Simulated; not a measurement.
# Amorphous 61TiO₂–39BaO (mol %): distribution of bond angles

Amorphous 61TiO₂–39BaO (mol %) at 4.47 g/cm³. 94 atoms were melted at 4000 K with the pair potential of Pedone and co-workers (2006) and cooled to 300 K at 50 K/ps, and the energy was minimised.

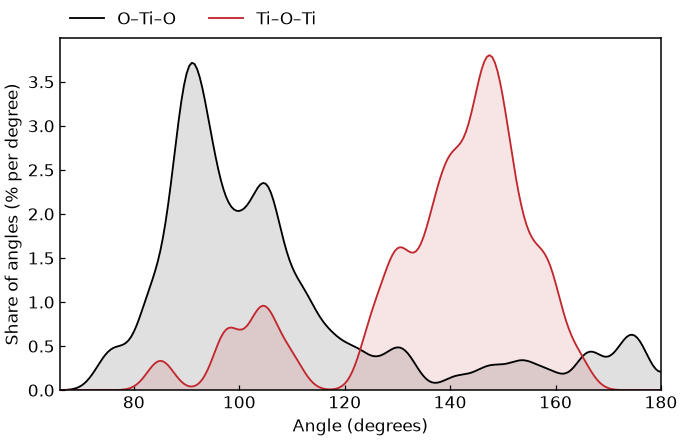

The O–Ti–O angles average 107.3° with a standard deviation of 24.9°; 13 of the 22 Ti atoms have five neighbours, 7 four and 2 six, counted to 2.5 Å. The Ti–O–Ti angles average 137.9° with a standard deviation of 18.0°. The curves are smoothed by 2.5°.

Values given without a source come from calculations.

The run (SCF, PBE, Ba7Ti11O29, 94 atoms, k-mesh 1×1×1, cutoff 420 eV) took 39 s on 4 threads of Arm Neoverse V1, shared host.
